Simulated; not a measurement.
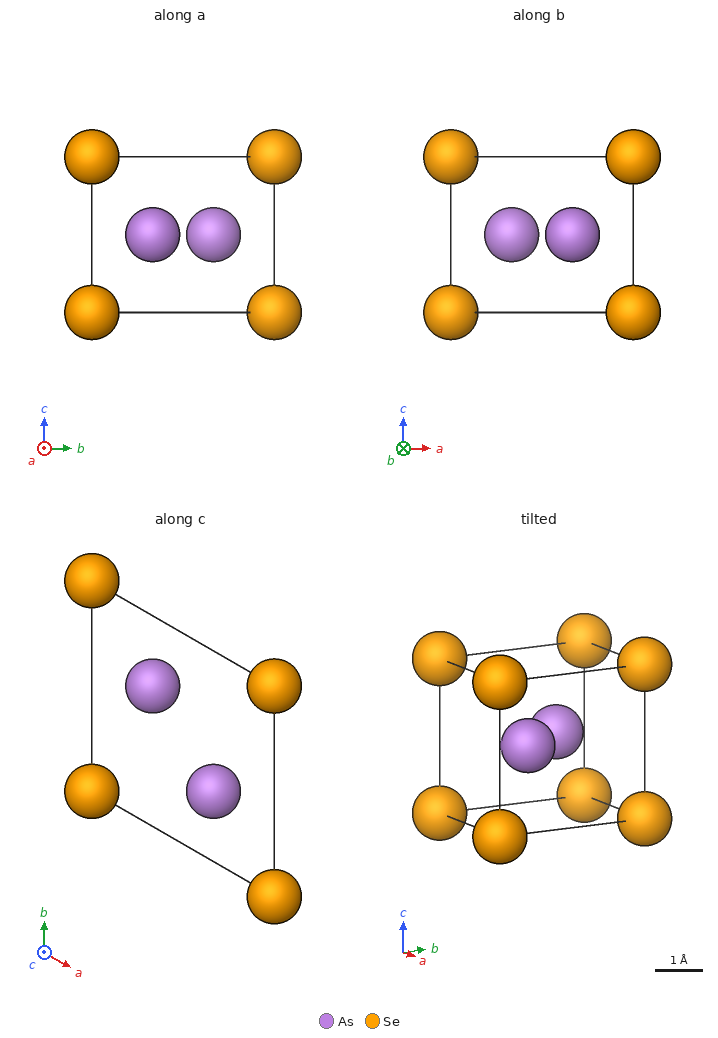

A spheres-only rendering, viewed along the a axis, along the b axis, along the c axis and slightly off an axis. The frame is the conventional unit cell; atoms at its boundary are shown with their periodic copies.

Lattice parameters: a = 4.574 Å, b = 4.574 Å, c = 3.378 Å, α = 90.00°, β = 90.00°, γ = 120.00°. Put a along x and b in the xy plane.

Record the structure as a POSCAR file.

Answer.
```
As Se
1.0
     4.574    0.000    0.000
    -2.287    3.961    0.000
     0.000    0.000    3.378
As Se
2 1
Direct
  0.3333 0.6667 0.5000
  0.6667 0.3333 0.5000
  0.0000 0.0000 0.0000
```

The starting point was a textbook structure type filled with these elements (whether it is the usual form wasn't checked). Earlier steps of the study may have refined or changed the cell and positions. The program was used for an electronic-structure calculation on it.

Timing: the PBE single point behind this (6 atoms in its input) took 11 s (wall time) on one thread of Intel Xeon 6975P-C (Granite Rapids), with a peak memory of 0.59 GiB. The host was shared, so the time is rough. The program was a development build.
